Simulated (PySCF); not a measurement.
# Excited-state calculation of ZnHBr

- system: ZnHBr, SMILES [ZnH][Br]
- method: TDDFT (PBE)/ANO-RCC-VDZ, RKS, sfX2C (PySCF 2.14.0)

The geometry comes from this level: PBE0-D4/def2-TZVP.

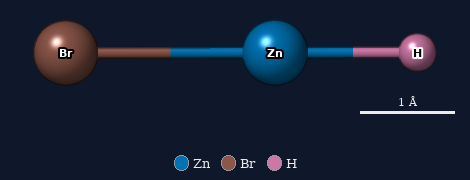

*The input geometry (ball-and-stick view, seen on its broad side). Sticks mark near contacts.*

### The input (run.py)
```python
from pyscf import gto, dft, tdscf

mol = gto.Mole()
mol.atom = '''
Zn      -0.193800      -0.111300      -0.118200
Br       1.589400       0.729900       0.948500
H       -1.406500      -0.683300      -0.843500
'''
mol.spin = 0
mol.basis = 'ano-rcc-vdz'
mol.charge = 0
mol.verbose = 3
mol.max_memory = 1860
mol.build()

ks = dft.RKS(mol, xc='pbe')
ks = ks.x2c()
ks.grids.level = 4
ks.conv_tol = 1e-10
ks.kernel()
if not ks.converged:
    ks = ks.newton().run(ks.mo_coeff, ks.mo_occ)

energy = ks.e_tot
print('Final energy', energy)

td = tdscf.TDDFT(ks)
td.nstates = 3
td.kernel()
td.analyze()
roots = td.e * 27.211386
osc = td.oscillator_strength()
print('state   eV      nm      f')
for i, (w, f) in enumerate(zip(roots, osc), 1):
    print('%3d %9.4f %8.1f %9.5f' % (i, w, 1239.842 / w, f))
```

Command:
```bash
OMP_NUM_THREADS=1 python run.py
```

### Log
```
converged SCF energy = -4402.21847435957
Final energy -4402.218474359566
Excitation energies (eV)
[5.72157863 5.78081821 5.78081843]

** Singlet excitation energies and oscillator strengths **
state   eV      nm      f
  1    5.7216    216.7   0.00000
  2    5.7808    214.5   0.00000
  3    5.7808    214.5   0.00000
```

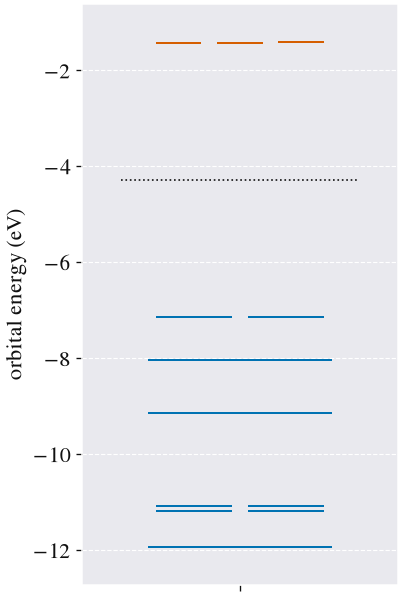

*Orbital energies near the frontier; the dotted line parts filled from empty levels, and levels within 0.02 eV of each other stand side by side.*

Highest filled −7.15 eV, lowest empty −1.42 eV, 5.73 eV apart.

### Summary

| quantity | value |
| --- | --- |
| outcome | converged |
| total energy | −4402.218474 hartree |
| basis functions | 51 |
| HOMO | −7.15 eV |
| LUMO | −1.42 eV |
| dipole moment | 1.90 D |
| lowest excitation | 5.72 eV |
| hardware | 1 thread of Arm Neoverse V2, 24 GiB of memory available, shared host |
| wall time | 13 s |
| peak memory | 0.35 GiB |
